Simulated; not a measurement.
## Single-point calculation, with input and output: GdSi (charge −1) (part 1 of 2)

The run: single-point calculation of GdSi (16 atoms in the cell, total charge −1). Method and program: DFT, PBE, plane waves, PAW, spin-polarised.

The structure was built on a prototype by a generator; it need not be a known phase. Figures and captions count atoms from 1; the log counts them from 0 in places.

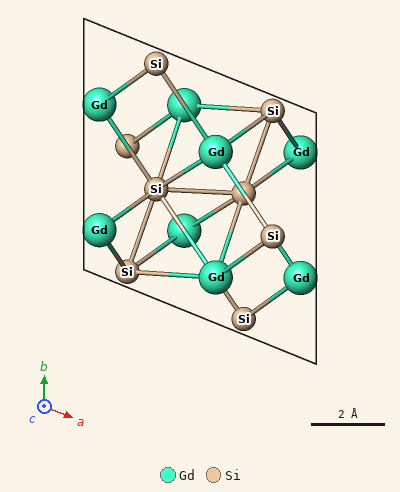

*The structure as given in the input (ball-and-stick view of the cell of the calculation, along the c axis). An atom can appear more than once, as a periodic image.*

Input file
```yaml
crystal:
  lattice:
    - [0.0, 3.877753034, -5.7614128668]
    - [0.0, 3.877753034, 5.7614128668]
    - [7.9918043872, 0.0, 0.0]
  atoms:
    - { symbol: Gd, position: [0.0675711293, 0.1824288707, 0.8205737981], spin: 7.76 }
    - { symbol: Gd, position: [0.5675711293, 0.6824288707, 0.8205737981], spin: 7.76 }
    - { symbol: Gd, position: [0.9324288707, 0.3175711293, 0.3205737981], spin: 7.76 }
    - { symbol: Gd, position: [0.4324288707, 0.8175711293, 0.3205737981], spin: 7.76 }
    - { symbol: Gd, position: [0.9324288707, 0.8175711293, 0.1794262019], spin: 7.76 }
    - { symbol: Gd, position: [0.4324288707, 0.3175711293, 0.1794262019], spin: 7.76 }
    - { symbol: Gd, position: [0.0675711293, 0.6824288707, 0.6794262019], spin: 7.76 }
    - { symbol: Gd, position: [0.5675711293, 0.1824288707, 0.6794262019], spin: 7.76 }
    - { symbol: Si, position: [0.8122600548, 0.4377399452, 0.9641669294] }
    - { symbol: Si, position: [0.3122600548, 0.9377399452, 0.9641669294] }
    - { symbol: Si, position: [0.6877399452, 0.5622600548, 0.4641669294] }
    - { symbol: Si, position: [0.1877399452, 0.0622600548, 0.4641669294] }
    - { symbol: Si, position: [0.1877399452, 0.5622600548, 0.0358330706] }
    - { symbol: Si, position: [0.6877399452, 0.0622600548, 0.0358330706] }
    - { symbol: Si, position: [0.3122600548, 0.4377399452, 0.5358330706] }
    - { symbol: Si, position: [0.8122600548, 0.9377399452, 0.5358330706] }
basis:
  ecutwfc: 420
  xc_grid: 2
kpoints:
  mp_grid: { grid: [3, 3, 3], shift: [0.0, 0.0, 0.0] }
hamiltonian:
  xc: pbe
scf:
  occupations: { method: gaussian, width: 0.05 }
  lower_state_search: "off"
output:
  forces: true
  eigenvalues: true
  stress: true
magnetization:
  spin_polarized: true
total_charge: -1
```

Run as:
```bash
dft run input.yaml --threads 8 --pin off --max-ram 14336MiB --backend cpu --events-out ev --progress --plain --runs-dir out
```

Output
```
Engine: dft, aarch64-unknown-linux-gnu
Pseudopotentials: kind: paw
Pseudopotential: Gd, paw, valence charge 18, recommended cutoff 420 eV (normal), Gd.paw
Pseudopotential: Si, paw, valence charge 4, recommended cutoff 420 eV (normal), Si.paw
Functional definition: PBE
  parameter kappa = 0.804
  parameter beta = 0.06672455060314922
  exchange = pbe_x(kappa = kappa, mu = beta*pi^2/3)
  correlation = pbe_c(beta = beta)
Crystal: 16 atoms, lattice volume = 357.095 Å³
Basis set: ecut = 420 eV, 7017 PW (Γ), exchange–correlation on 96×96×108 points (8 copies of the dense FFT grid, shifted against one another)
Bands: 144, of which v1, the nominal top of the filled ones, is band 89 counted from 1 (88 counted from 0)
Symmetry: 16 space group operations
Space group: Pnma (ITA 62), of the structure as read, at distance tolerance 7.1e-5 Å
Magnetic group: BNS 62.441 (UNI 539), of the structure as read, at distance tolerance 7.1e-5 Å
k-points: 8 of 27
Non-local potential: Gd, projectors of the file, l = 0: 3, l = 1: 2, l = 2: 2, l = 3: 3
Non-local potential: Si, projectors of the file, l = 0: 2, l = 1: 2, l = 2: 2
PAW form: soft (Blöchl's): semilocal exchange-correlation on the pseudo side does not see the compensation charge
PAW one-centre angular grid: Gd, 590 points (default); XC on 64 Gauss nodes
PAW one-centre angular grid: Si, 110 points (default); XC on 64 Gauss nodes
Initial density: superposition of atomic densities (chi_scale 0.1, normalization cell)
Starting moments: Σ|m| = 62.08 μB on 8 of 16 sites
Initial wavefunctions: pseudopotential atomic-orbital guess
Functional: x = pbe(κ = 0.804, μ = 0.2195149727645171), c = pbe(β = 0.06672455060314922)
SCF iter   1: F=—  HF=-79732.129394 eV  |F-HF|=—  |Δ(HF+E_count)|=         —  Δρ=2.41e-1 (↑1.58e-1 ↓2.41e-1)  dr2=3.86e1  dr2_m=1.28e2  M=60.996 μB ∫|m|=61.787 μB  β_m=1.00  ethr=3.10e-3  ⟨swp⟩=6.7  Hψ=10201  notcnv=0  defer=6
preconditioner: auto → Kerker (q_TF=auto, 2.427 Å⁻¹)  [metal: Δε(μ)=0.017 eV  Ē_g=10.480 eV  σ=0.050 eV  W_gap=0.19  n_scr=84 (ndim 8)  ℏωp=24.9 eV  f_vac=0.000  D(μ)=13.15/eV (n_scr^D=104)]
spin=Collinear: Kerker preconditioning applied to the charge; magnetization (m = ρ↑ − ρ↓) channel mixes plain (no charge-response kernel on spin).
SCF iter   2: F=—  HF=-79705.735350 eV  |F-HF|=—  |Δ(HF+E_count)|=    2.64e1  Δρ=3.60e-2 (↑1.77e-2 ↓3.60e-2)  dr2=6.46e0  dr2_m=1.77e0  M=58.395 μB ∫|m|=59.618 μB  β_m=0.30  ethr=3.10e-3  ⟨swp⟩=4.4  Hψ=6818  notcnv=0  defer=319
SCF iter   3: F=—  HF=-79726.854693 eV  |F-HF|=—  |Δ(HF+E_count)|=    2.11e1  Δρ=2.33e-2 (↑1.31e-2 ↓2.33e-2)  dr2=2.83e0  dr2_m=8.25e-1  M=58.202 μB ∫|m|=59.378 μB  β_m=0.30  ethr=3.10e-3  ⟨swp⟩=2.0  Hψ=3753  notcnv=0  defer=319
SCF iter   4: F=—  HF=-79736.240704 eV  |F-HF|=—  |Δ(HF+E_count)|=    9.39e0  Δρ=1.59e-2 (↑1.59e-2 ↓7.77e-3)  dr2=2.65e-1  dr2_m=4.37e-1  M=58.113 μB ∫|m|=59.161 μB  β_m=0.30  ethr=1.60e-3  ⟨swp⟩=3.4  Hψ=5178  notcnv=0  defer=337
SCF iter   5: F=—  HF=-79740.625530 eV  |F-HF|=—  |Δ(HF+E_count)|=    4.38e0  Δρ=1.15e-2 (↑1.15e-2 ↓6.45e-3)  dr2=8.14e-2  dr2_m=2.57e-1  M=58.106 μB ∫|m|=59.083 μB  β_m=1.00  ethr=1.50e-4  ⟨swp⟩=2.9  Hψ=4759  notcnv=0  defer=339
SCF iter   6: F=—  HF=-79742.294438 eV  |F-HF|=—  |Δ(HF+E_count)|=    1.67e0  Δρ=1.37e-3 (↑1.37e-3 ↓7.63e-4)  dr2=3.07e-3  dr2_m=3.08e-3  M=57.930 μB ∫|m|=58.770 μB  β_m=0.30  ethr=4.60e-5  ⟨swp⟩=2.6  Hψ=4409  notcnv=0  defer=339
SCF iter   7: F=—  HF=-79743.606760 eV  |F-HF|=—  |Δ(HF+E_count)|=    1.31e0  Δρ=1.62e-3 (↑1.03e-3 ↓1.62e-3)  dr2=3.81e-3  dr2_m=5.35e-3  M=57.976 μB ∫|m|=58.795 μB  β_m=1.00  ethr=1.74e-6  ⟨swp⟩=2.1  Hψ=4228  notcnv=0  defer=339
SCF iter   8: F=—  HF=-79744.226527 eV  |F-HF|=—  |Δ(HF+E_count)|=   6.20e-1  Δρ=9.75e-4 (↑3.86e-4 ↓9.75e-4)  dr2=6.03e-3  dr2_m=4.42e-4  M=57.951 μB ∫|m|=58.716 μB  β_m=1.00  ethr=1.74e-6  ⟨swp⟩=2.0  Hψ=3863  notcnv=0  defer=339
SCF iter   9: F=—  HF=-79744.576600 eV  |F-HF|=—  |Δ(HF+E_count)|=   3.50e-1  Δρ=1.22e-3 (↑4.09e-4 ↓1.22e-3)  dr2=9.27e-3  dr2_m=6.40e-4  M=57.991 μB ∫|m|=58.729 μB  β_m=1.00  ethr=1.74e-6  ⟨swp⟩=2.2  Hψ=3902  notcnv=0  defer=339
SCF iter  10: F=—  HF=-79744.744662 eV  |F-HF|=—  |Δ(HF+E_count)|=   1.68e-1  Δρ=5.63e-4 (↑5.63e-4 ↓3.31e-4)  dr2=3.00e-3  dr2_m=8.22e-5  M=57.975 μB ∫|m|=58.700 μB  β_m=0.30  ethr=1.74e-6  ⟨swp⟩=2.2  Hψ=3834  notcnv=0  defer=339
SCF iter  11: F=—  HF=-79744.837898 eV  |F-HF|=—  |Δ(HF+E_count)|=   9.32e-2  Δρ=4.67e-4 (↑4.67e-4 ↓3.43e-4)  dr2=2.48e-3  dr2_m=5.87e-5  M=57.980 μB ∫|m|=58.702 μB  β_m=1.00  ethr=1.69e-6  ⟨swp⟩=2.0  Hψ=3677  notcnv=0  defer=339
SCF iter  12: F=—  HF=-79744.885444 eV  |F-HF|=—  |Δ(HF+E_count)|=   4.75e-2  Δρ=3.50e-4 (↑3.31e-4 ↓3.50e-4)  dr2=1.79e-3  dr2_m=7.25e-6  M=57.985 μB ∫|m|=58.701 μB  β_m=0.30  ethr=1.40e-6  ⟨swp⟩=2.0  Hψ=3481  notcnv=0  defer=339
Mixer restart at iter 12: flushing history
spin-set hold released at iteration 12 (settled: charge residual and site-moment steps within their bounds): the magnetisation degrees of freedom join the quasi-Newton model from the next iteration; the mixer history was flushed
SCF iter  13: F=—  HF=-79744.908583 eV  |F-HF|=—  |Δ(HF+E_count)|=   2.31e-2  Δρ=2.24e-4 (↑2.24e-4 ↓2.18e-4)  dr2=7.84e-4  dr2_m=1.06e-5  M=57.984 μB ∫|m|=58.698 μB  β_m=0.65  ethr=1.01e-6  ⟨swp⟩=2.0  Hψ=2979  notcnv=0  defer=339
SCF iter  14: F=—  HF=-79744.932196 eV  |F-HF|=—  |Δ(HF+E_count)|=   2.36e-2  Δρ=3.58e-4 (↑2.59e-4 ↓3.58e-4)  dr2=1.29e-3  dr2_m=1.92e-5  M=57.998 μB ∫|m|=58.709 μB  β_m=0.52  ethr=4.43e-7  ⟨swp⟩=2.1  Hψ=3871  notcnv=0  defer=339
SCF iter  15: F=—  HF=-79744.931782 eV  |F-HF|=—  |Δ(HF+E_count)|=   4.14e-4  Δρ=6.43e-5 (↑5.04e-5 ↓6.43e-5)  dr2=4.42e-5  dr2_m=4.64e-6  M=57.989 μB ∫|m|=58.699 μB  β_m=0.72  ethr=4.43e-7  ⟨swp⟩=2.1  Hψ=3709  notcnv=0  defer=339
SCF iter  16: F=—  HF=-79744.931864 eV  |F-HF|=—  |Δ(HF+E_count)|=   8.15e-5  Δρ=3.11e-5 (↑2.67e-5 ↓3.11e-5)  dr2=1.32e-5  dr2_m=1.11e-6  M=57.989 μB ∫|m|=58.698 μB  β_m=0.86  ethr=2.50e-8  ⟨swp⟩=2.2  Hψ=3062  notcnv=0  defer=339
SCF iter  17: F=—  HF=-79744.931865 eV  |F-HF|=—  |Δ(HF+E_count)|=   1.71e-6  Δρ=1.95e-5 (↑7.20e-6 ↓1.95e-5)  dr2=2.53e-6  dr2_m=1.83e-7  M=57.988 μB ∫|m|=58.697 μB  β_m=0.93  ethr=7.47e-9  ⟨swp⟩=2.0  Hψ=3369  notcnv=0  defer=339
SCF iter  18: F=—  HF=-79744.931865 eV  |F-HF|=—  |Δ(HF+E_count)|=   5.08e-9  Δρ=2.27e-6 (↑1.76e-6 ↓2.27e-6)  dr2=5.84e-8  dr2_m=6.01e-9  M=57.988 μB ∫|m|=58.697 μB  β_m=0.97  ethr=5.65e-11  ⟨swp⟩=13.1  Hψ=13520  notcnv=0
SCF iter  19: F=-79744.931865 eV  HF=-79744.931865 eV  |F-HF|=1.71e-8  |Δ(HF+E_count)|=   3.03e-8  Δρ=1.85e-6 (↑6.98e-7 ↓1.85e-6)  dr2=2.40e-8  dr2_m=1.30e-9  M=57.988 μB ∫|m|=58.697 μB  ethr=3.30e-11  ⟨swp⟩=3.6  Hψ=5663  notcnv=0
SCF 1 converged in 19 iterations: F = -79744.931865 eV  dr2 = 2.40e-8
  greatest PAW one-centre occupation: 0.999 electrons in one spin orbital (limit 2), on the Gd atom at site 7 (counted from 0), in its partial waves of l = 0
```

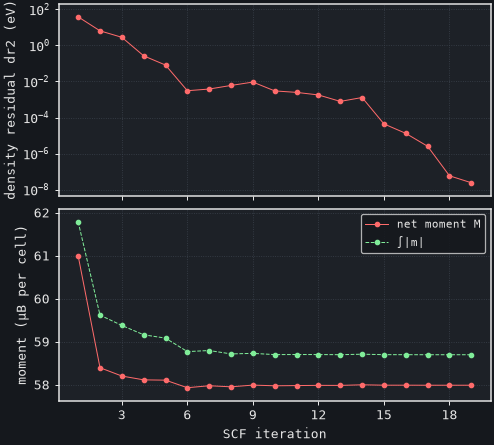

*Convergence of the self-consistent field: density residual dr2 and magnetic moment against the SCF iteration.*

The residual falls almost steadily, with no more than small rises. The net moment goes from 61.0 to 58.0 μB per cell.

```
SCF converged after 19 iterations
Magnetization: 57.9884 μB (117.4942 up, 59.5058 down)
Absolute magnetization: 58.6975 μB (∫|ρ↑−ρ↓|, with the PAW one-centre terms)
Spin contamination: 0.1703 ħ² per cell (⟨S²⟩ above its minimum at these occupations)
Per-site moments (μB) at R_I (Å): [(7.040829883379393, 1.2334582735007917), (7.040829883379394, 1.2334582735007917), (7.040829883379392, 1.2334582735007915), (7.040829883379392, 1.2334582735007917), (7.040829883379395, 1.2334582735007915), (7.040829883379393, 1.2334582735007915), (7.0408298833793905, 1.2334582735007917), (7.0408298833793905, 1.2334582735007917), (-0.036253322046993317, 1.0252805694960525), (-0.036253322046993934, 1.0252805694960527), (-0.03625332204699369, 1.0252805694960525), (-0.036253322046994135, 1.0252805694960527), (-0.03625332204699418, 1.0252805694960527), (-0.03625332204699356, 1.0252805694960525), (-0.03625332204699401, 1.0252805694960525), (-0.03625332204699424, 1.0252805694960525)]
Free energy (F): -79744.931865 eV
Harris-Foulkes:  -79744.931865 eV  (|F-HF|=1.71e-8)
Internal energy: -79744.918897 eV  (E = F + TS)
E sigma→0 (E₀):  -79744.925381 eV
Entropy (-TS):   -0.012968 eV (-0.811 meV/atom)
Fermi energy:    12.296452 eV
--- Per-component energies (eV) ---
  E_band       = 16.962458
  E_kinetic    = 3581.318651
  E_local      = -17649.395099  (includes V_loc(G=0)·N_el)
  E_nonlocal   = 2505.307987
  E_hartree    = 7424.599914
  E_xc         = -2331.401975
  E_vxc        = -2428.885855  (∫ρ·V_xc dr)
  E_paw        = -55690.279333  (= ΣΔE_a)
  E_vpaw       = -840.604532  (= ΣTr[D̂ρ^β])
  E_aug_tail   = 0.000052  (compensation charges beyond the density's cutoff)
  E_ewald      = -17585.069094
  E_smearing   = -0.012968  (= −TS)
  E_closure    = 0.000000  (closes the sum)
  E_deformation_potential = -19.807215  (in the stress; not in F)
  Σ components = -79744.931865   (vs F -79744.931865, Δ=0.00e0)
--- Forces (eV/Å), atoms counted from 1 ---
  atom   1  Gd    -0.05105131     0.00000000     0.03288474
  atom   2  Gd    -0.05105131     0.00000000     0.03288474
  atom   3  Gd    -0.05105131     0.00000000    -0.03288474
  atom   4  Gd    -0.05105131     0.00000000    -0.03288474
  atom   5  Gd     0.05105131    -0.00000000    -0.03288474
  atom   6  Gd     0.05105131     0.00000000    -0.03288474
  atom   7  Gd     0.05105131     0.00000000     0.03288474
  atom   8  Gd     0.05105131     0.00000000     0.03288474
  atom   9  Si    -0.05686468    -0.00000000     0.05079041
  atom  10  Si    -0.05686468    -0.00000000     0.05079041
  atom  11  Si    -0.05686468    -0.00000000    -0.05079041
  atom  12  Si    -0.05686468    -0.00000000    -0.05079041
  atom  13  Si     0.05686468    -0.00000000    -0.05079041
  atom  14  Si     0.05686468     0.00000000    -0.05079041
  atom  15  Si     0.05686468     0.00000000     0.05079041
  atom  16  Si     0.05686468     0.00000000     0.05079041
  max |Σ_I F_I| component: 2.78e-17 eV/Å
--- Stress (GPa, compression-positive) ---
       -3.043171      -0.000000       0.000000
       -0.000000      -2.319385      -0.000000
        0.000000      -0.000000      -2.899041
  P = ⅓ Tr σ = -2.7539 GPa (-27.539 kbar)
--- Band table (eV; the first three rows and the last of 16) ---
```

Time and hardware: the run behind this (16 atoms in its input) needed 16 s of wall time on 8 threads of Arm Neoverse V1, with a peak memory of 2.2 GiB. The host was shared, so the time is rough. The program was a development build.
